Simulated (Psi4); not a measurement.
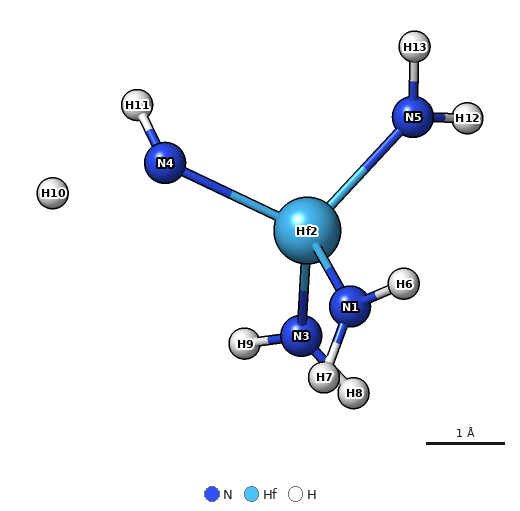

Figure 1. The input geometry (ball-and-stick view, seen at a tilt; atoms are numbered from 1 in the order of the input). Sticks mark near contacts.

Single-point calculation of HfN₄H₈ (part 1 of 2)

System: HfN₄H₈.
Method: wB97X-D/def2-SVP, UKS, core potentials def2 (Psi4 1.11).

Input file (input.inp):
```
memory 1600 MB

molecule {
  0 1
  N
  Hf 1 R2
  N 2 R3 1 A3
  N 2 R4 1 A4 3 D4
  N 2 R5 4 A5 1 D5
  H 1 R6 2 A6 4 D6
  H 1 R7 6 A7 2 D7
  H 3 R8 2 A8 4 D8
  H 3 R9 8 A9 2 D9
  H 4 R10 2 A10 5 D10
  H 4 R11 2 A11 5 D11
  H 5 R12 2 A12 4 D12
  H 5 R13 12 A13 2 D13

  R2 = 2.048192
  R3 = 2.048287
  A3 = 108.5273
  R4 = 2.048164
  A4 = 109.91759
  D4 = 120.31153
  R5 = 2.04819
  A5 = 108.50567
  D5 = -120.23767
  R6 = 1.009598
  A6 = 127.03486
  D6 = -105.55474
  R7 = 1.01085
  A7 = 108.51176
  D7 = 175.30902
  R8 = 1.01088
  A8 = 124.293
  D8 = -161.00682
  R9 = 1.009593
  A9 = 108.4942
  D9 = -175.57325
  R10 = 2.220999
  A10 = 127.03925
  D10 = -133.99532
  R11 = 1.010845
  A11 = 124.29533
  D11 = 40.94354
  R12 = 1.009592
  A12 = 127.04768
  D12 = -134.36609
  R13 = 1.01085
  A13 = 108.50543
  D13 = -175.37786
  units angstrom
  symmetry c1
}

set reference uks
set guess_mix true

set reference uhf
set stability_analysis follow
set max_attempts 5
energy('scf/def2-SVP')
set reference uks
set stability_analysis none
set guess read
set guess_mix false

energy('wb97x-d/def2-SVP')
```

Run on 1 thread of Intel Xeon @ 2.90GHz (Ice Lake), 64 GiB of memory available, shared host.

Run as:
```bash
psi4 -n 1 input.inp input.out
```

Output:
```
Psi4 1.11 release

   => Loading Basis Set <=

    Name: DEF2-SVP
    Role: ORBITAL
    Keyword: BASIS

    !!!  WARNING: ECP capability is in beta. Please check occupations closely.  !!!

         ---------------------------------------------------------
                                   SCF
                              UHF Reference
                        1 Threads,   1525 MiB Core
         ---------------------------------------------------------

  ==> Geometry <==

    Molecular point group: c1
    Full point group: C1

    Geometry (in Angstrom), charge = 0, multiplicity = 1:

       Center              X                  Y                   Z               Mass
    ------------   -----------------  -----------------  -----------------  -----------------
         N           -0.004079254487    -0.001378210114    -2.045480230643    14.003074004430
         HF          -0.004079254487    -0.001378210114     0.002711769357   179.946557000000
         N           -0.004079254487    -1.943507328583     0.653568221707    14.003074004430
         N            1.658322992552     0.970500051200     0.700456124492    14.003074004430
         N           -1.666289726329     0.970600510924     0.700849283926    14.003074004430
         H           -0.582509217593     0.559820099576    -2.653561932873     1.007825032230
         H            0.538186724865    -0.636713399567    -2.614790802459     1.007825032230
         H           -0.549049957709    -2.684634256583     0.234502375303     1.007825032230
         H            0.575532201596    -2.342317313127     1.377639476388     1.007825032230
         H            3.463411597262     1.537420125600    -0.462769269139     1.007825032230
         H            1.752185661014     1.337416944365     1.637669764493     1.007825032230
         H           -2.489085461287     0.551818079812     1.109388707226     1.007825032230
         H           -1.756273327250     1.975858102124     0.757221700944     1.007825032230

  Running in c1 symmetry.

  Rotational constants: A =      0.08493  B =      0.08344  C =      0.08171 [cm^-1]
  Rotational constants: A =   2546.00892  B =   2501.33718  C =   2449.52027 [MHz]
  Nuclear repulsion =  204.697299662968931

  Charge       = 0
  Multiplicity = 1
  Electrons    = 48
  Nalpha       = 24
  Nbeta        = 24

  ==> Algorithm <==

  SCF Algorithm Type is DF.
  DIIS enabled.
  MOM disabled.
  Fractional occupation disabled.
  Guess Type is SAD.
  Energy threshold   = 1.00e-06
  Density threshold  = 1.00e-06
  Integral threshold = 1.00e-12

  ==> Primary Basis <==

  Basis Set: DEF2-SVP
    Blend: DEF2-SVP
    Number of shells: 60
    Number of basis functions: 128
    Number of Cartesian functions: 137
    Spherical Harmonics?: true
    Max angular momentum: 3

  Core potential: DEF2-SVP
    Number of shells: 4
    Number of ECP primitives: 10
    Number of ECP core electrons: 60
    Max angular momentum: 3

   => Loading Basis Set <=

    Name: (DEF2-SVP AUX)
    Role: JKFIT
    Keyword: DF_BASIS_SCF

  ==> Integral Setup <==

  DFHelper Memory: AOs need 0.088 GiB; user supplied 1.118 GiB.
  SCF_SUBTYPE=INCORE selected. In-core MEM_DF algorithm will be used.
  Using in-core AOs.

  ==> MemDFJK: Density-Fitted J/K Matrices <==

    J tasked:                   Yes
    K tasked:                   Yes
    wK tasked:                   No
    Memory [MiB]:              1144
    Algorithm:                 Core
    Schwarz Cutoff:           1E-12
    Mask sparsity (%):       4.4556
    Fitting Condition:        1E-10

   => Auxiliary Basis Set <=

  Basis Set: (DEF2-SVP AUX)
    Blend: DEF2-UNIVERSAL-JKFIT
    Number of shells: 193
    Number of basis functions: 679
    Number of Cartesian functions: 873
    Spherical Harmonics?: true
    Max angular momentum: 6

  Minimum eigenvalue in the overlap matrix is 5.6858288794E-03.
  Reciprocal condition number of the overlap matrix is 1.1318499802E-03.
    Using symmetric orthogonalization.

  ==> Pre-Iterations <==

  SCF Guess: Superposition of Atomic Densities via on-the-fly atomic UHF (no occupation information).

   -------------------------
    Irrep   Nso     Nmo
   -------------------------
     A        128     128
   -------------------------
    Total     128     128
   -------------------------

  ==> Iterations <==

                           Total Energy        Delta E     RMS |[F,P]|

   @DF-UHF iter SAD:  -267.68535394679634   -2.67685e+02   0.00000e+00
  Mixing beta HOMO/LUMO orbitals (24,25)
   @DF-UHF iter   1:  -269.08639505776944   -1.40104e+00   7.86456e-03 DIIS/ADIIS
   @DF-UHF iter   2:  -269.09391334855343   -7.51829e-03   7.67664e-03 DIIS/ADIIS
   @DF-UHF iter   3:  -269.04310299866262    5.08103e-02   8.55887e-03 DIIS/ADIIS
   @DF-UHF iter   4:  -269.66197611598636   -6.18873e-01   8.41418e-04 DIIS/ADIIS
   @DF-UHF iter   5:  -269.67280816889348   -1.08321e-02   4.40148e-04 DIIS/ADIIS
   @DF-UHF iter   6:  -269.67699849176506   -4.19032e-03   2.75138e-04 DIIS/ADIIS
   @DF-UHF iter   7:  -269.67954981002924   -2.55132e-03   1.41754e-04 DIIS/ADIIS
   @DF-UHF iter   8:  -269.68102549007216   -1.47568e-03   1.75523e-04 DIIS/ADIIS
   @DF-UHF iter   9:  -269.67957006861229    1.45542e-03   1.12551e-04 DIIS/ADIIS
   @DF-UHF iter  10:  -269.67906349730515    5.06571e-04   5.51794e-05 DIIS
   @DF-UHF iter  11:  -269.67921849608365   -1.54999e-04   3.16064e-05 DIIS
   @DF-UHF iter  12:  -269.67934696293923   -1.28467e-04   1.97133e-05 DIIS
   @DF-UHF iter  13:  -269.67940910667778   -6.21437e-05   1.09609e-05 DIIS
   @DF-UHF iter  14:  -269.67942494398068   -1.58373e-05   3.41410e-06 DIIS
   @DF-UHF iter  15:  -269.67942623745944   -1.29348e-06   1.31445e-06 DIIS
   @DF-UHF iter  16:  -269.67942631788799   -8.04285e-08   6.68101e-07 DIIS
  Energy and wave function converged.

    Negative totally symmetric eigenvalue detected: -0.213664
    Wavefunction unstable!
    Lowest UHF->UHF stability eigenvalues:
       A -0.213664

    Rotating orbitals by 0.5 * pi / 2 radians along unstable eigenvector.
    Running SCF again with the rotated orbitals.
   @DF-UHF iter  17:  -269.58526627611974   -2.69585e+02   2.17221e-03 DIIS/ADIIS
   @DF-UHF iter  18:  -269.73077324378937   -1.45507e-01   1.03359e-03 DIIS/ADIIS
   @DF-UHF iter  19:  -269.75440810948629   -2.36349e-02   4.41943e-04 DIIS/ADIIS
   @DF-UHF iter  20:  -269.75931310282982   -4.90499e-03   1.07134e-04 DIIS/ADIIS
   @DF-UHF iter  21:  -269.75977701025573   -4.63907e-04   4.63670e-05 DIIS
   @DF-UHF iter  22:  -269.75986766906635   -9.06588e-05   3.11102e-05 DIIS
   @DF-UHF iter  23:  -269.75992477309615   -5.71040e-05   2.67861e-05 DIIS
   @DF-UHF iter  24:  -269.75996842839606   -4.36553e-05   2.60135e-05 DIIS
   @DF-UHF iter  25:  -269.76004111956405   -7.26912e-05   2.54469e-05 DIIS
   @DF-UHF iter  26:  -269.76019912184938   -1.58002e-04   2.45233e-05 DIIS
   @DF-UHF iter  27:  -269.76054059576751   -3.41474e-04   2.31931e-05 DIIS
   @DF-UHF iter  28:  -269.76072939360023   -1.88798e-04   2.17075e-05 DIIS
   @DF-UHF iter  29:  -269.76126359014881   -5.34197e-04   3.59908e-05 DIIS
   @DF-UHF iter  30:  -269.76124114918548    2.24410e-05   3.57079e-05 DIIS
   @DF-UHF iter  31:  -269.76137293959323   -1.31790e-04   5.81324e-05 DIIS
   @DF-UHF iter  32:  -269.76137826458165   -5.32499e-06   5.98059e-05 DIIS
   @DF-UHF iter  33:  -269.76141861038184   -4.03458e-05   6.00413e-05 DIIS
   @DF-UHF iter  34:  -269.76151706846525   -9.84581e-05   6.65892e-05 DIIS
   @DF-UHF iter  35:  -269.76155639438059   -3.93259e-05   6.44031e-05 DIIS
   @DF-UHF iter  36:  -269.76158443987686   -2.80455e-05   5.36885e-05 DIIS
   @DF-UHF iter  37:  -269.76173249510884   -1.48055e-04   4.76151e-05 DIIS
   @DF-UHF iter  38:  -269.76176295776526   -3.04627e-05   1.98422e-05 DIIS
   @DF-UHF iter  39:  -269.76179987035425   -3.69126e-05   4.24227e-06 DIIS
   @DF-UHF iter  40:  -269.76181246050021   -1.25901e-05   2.48429e-05 DIIS
   @DF-UHF iter  41:  -269.76181740135195   -4.94085e-06   2.22157e-06 DIIS
   @DF-UHF iter  42:  -269.76182046484752   -3.06350e-06   6.66631e-06 DIIS
   @DF-UHF iter  43:  -269.76182118885924   -7.24012e-07   3.42971e-06 DIIS
   @DF-UHF iter  44:  -269.76182141264178   -2.23783e-07   6.49366e-07 DIIS
    Wavefunction stable under totally symmetric rotations.
    Lowest totally symmetric eigenvalue: 0.006713
    Lowest UHF->UHF stability eigenvalues:
       A 0.006713

    Stability analysis over.

  ==> Post-Iterations <==

   @Spin Contamination Metric:   9.232299494E-01
   @S^2 Expected:                0.000000000E+00
   @S^2 Observed:                9.232299494E-01
   @S   Expected:                0.000000000E+00
   @S   Observed:                0.000000000E+00

    Orbital Energies [Eh]
    ---------------------

    Alpha Occupied:

       1A    -15.524276     2A    -15.513078     3A    -15.512217
       4A    -15.510590     5A     -2.890771     6A     -1.572657
       7A     -1.571996     8A     -1.571297     9A     -1.072026
      10A     -1.060935    11A     -1.058075    12A     -0.954242
      13A     -0.624006    14A     -0.621670    15A     -0.617544
      16A     -0.552145    17A     -0.526880    18A     -0.511817
      19A     -0.509276    20A     -0.470724    21A     -0.399192
      22A     -0.383986    23A     -0.371258    24A     -0.359570

    Alpha Virtual:

      25A      0.073412    26A      0.098462    27A      0.111460
      28A      0.120483    29A      0.134939    30A      0.171417
      31A      0.185839    32A      0.199818    33A      0.215591
      34A      0.246697    35A      0.262161    36A      0.267974
      37A      0.272536    38A      0.291411    39A      0.312759
      40A      0.326155    41A      0.327823    42A      0.363149
      43A      0.381861    44A      0.383653    45A      0.388569
      46A      0.401355    47A      0.419961    48A      0.666117
      49A      0.739852    50A      0.751778    51A      0.781311
      52A      0.844641    53A      0.877394    54A      0.880154
      55A      0.889463    56A      0.905935    57A      0.914004
      58A      0.988859    59A      1.043511    60A      1.069892
      61A      1.077017    62A      1.083199    63A      1.096198
      64A      1.103098    65A      1.108983    66A      1.147503
      67A      1.153861    68A      1.163172    69A      1.171157
      70A      1.194259    71A      1.209088    72A      1.223656
      73A      1.269711    74A      1.304431    75A      1.320242
      76A      1.329606    77A      1.335026    78A      1.384390
      79A      1.412112    80A      1.419536    81A      1.440204
      82A      1.579306    83A      1.591272    84A      1.604089
      85A      1.606463    86A      1.625388    87A      1.648323
      88A      1.731321    89A      1.794382    90A      1.916619
      91A      1.940616    92A      1.947727    93A      2.018529
      94A      2.047250    95A      2.058554    96A      2.104097
      97A      2.218920    98A      2.233998    99A      2.265301
     100A      2.468118   101A      2.485876   102A      2.497696
     103A      2.500316   104A      2.519458   105A      2.532066
     106A      2.572366   107A      2.688822   108A      2.778475
     109A      2.866363   110A      2.895303   111A      2.905183
     112A      2.930631   113A      2.951725   114A      2.958205
     115A      2.968090   116A      3.070661   117A      3.150234
     118A      3.153732   119A      3.245905   120A      3.494116
     121A      3.504068   122A      3.506905   123A      3.635839
     124A      3.736425   125A      3.746378   126A      3.759148
     127A     72.064148   128A    707.033365

    Beta Occupied:

       1A    -15.555466     2A    -15.512936     3A    -15.512219
       4A    -15.511842     5A     -2.891915     6A     -1.578573
       7A     -1.572069     8A     -1.571530     9A     -1.078548
      10A     -1.063547    11A     -1.060652    12A     -1.060521
      13A     -0.624172    14A     -0.621579    15A     -0.618100
      16A     -0.577576    17A     -0.535541    18A     -0.515600
      19A     -0.511831    20A     -0.499643    21A     -0.418840
      22A     -0.394872    23A     -0.380257    24A     -0.374493

    Beta Virtual:

      25A      0.082361    26A      0.101111    27A      0.108278
      28A      0.113783    29A      0.150596    30A      0.167088
      31A      0.182384    32A      0.196913    33A      0.207743
      34A      0.223919    35A      0.260355    36A      0.263150
      37A      0.267500    38A      0.295662    39A      0.312546
      40A      0.324546    41A      0.326962    42A      0.361635
      43A      0.378004    44A      0.381466    45A      0.384412
      46A      0.395417    47A      0.413122    48A      0.733810
      49A      0.746358    50A      0.775736    51A      0.820527
      52A      0.842858    53A      0.872831    54A      0.877038
      55A      0.888022    56A      0.903307    57A      0.912020
      58A      0.968219    59A      0.998344    60A      1.059960
      61A      1.073071    62A      1.078120    63A      1.089369
      64A      1.102578    65A      1.106013    66A      1.134580
      67A      1.151681    68A      1.157518    69A      1.163663
      70A      1.189100    71A      1.207717    72A      1.214462
      73A      1.262231    74A      1.291407    75A      1.314304
      76A      1.322254    77A      1.329235    78A      1.383261
      79A      1.406878    80A      1.415899    81A      1.437035
      82A      1.578915    83A      1.591687    84A      1.601542
      85A      1.605341    86A      1.706814    87A      1.752483
      88A      1.766404    89A      1.834347    90A      1.918233
      91A      1.941445    92A      1.952211    93A      2.029366
      94A      2.048285    95A      2.059240    96A      2.101936
      97A      2.217612    98A      2.231982    99A      2.264910
     100A      2.447802   101A      2.481462   102A      2.493329
     103A      2.499203   104A      2.513881   105A      2.530063
     106A      2.564068   107A      2.613966   108A      2.702822
     109A      2.863081   110A      2.895080   111A      2.895607
     112A      2.915316   113A      2.950019   114A      2.956086
     115A      2.963076   116A      3.016214   117A      3.149744
     118A      3.153453   119A      3.240607   120A      3.493949
     121A      3.503669   122A      3.506330   123A      3.612648
     124A      3.736174   125A      3.746393   126A      3.758794
     127A     72.064026   128A    707.033353

    Final Occupation by Irrep:
              A
    DOCC [    24 ]
    SOCC [     0 ]
    NA   [    24 ]
    NB   [    24 ]

  @DF-UHF Final Energy:  -269.76182141264178

   => Energetics <=

    Nuclear Repulsion Energy =            204.6972996629689305
    One-Electron Energy =                -789.1156035146634622
    Two-Electron Energy =                 314.6564824390527519
    Total Energy =                       -269.7618214126417797

  UHF NO Occupations:
  HONO-2 :   22  A 1.9977965
  HONO-1 :   23  A 1.9973215
  HONO-0 :   24  A 1.2976760
  LUNO+0 :   25  A 0.7023240
  LUNO+1 :   26  A 0.0026785
  LUNO+2 :   27  A 0.0022035
  LUNO+3 :   28  A 0.0007415

Computation Completed

Properties will be evaluated at   0.000000,   0.000000,   0.000000 [a0]

Properties computed using the SCF density matrix

 Multipole Moments:

 ------------------------------------------------------------------------------------
     Multipole            Electronic (a.u.)      Nuclear  (a.u.)        Total (a.u.)
```

The Psi4 run behind this (13 atoms in its input) needed 34 s (wall time) on one thread of Intel Xeon Platinum 8375C (Ice Lake). The machine was shared with other jobs.
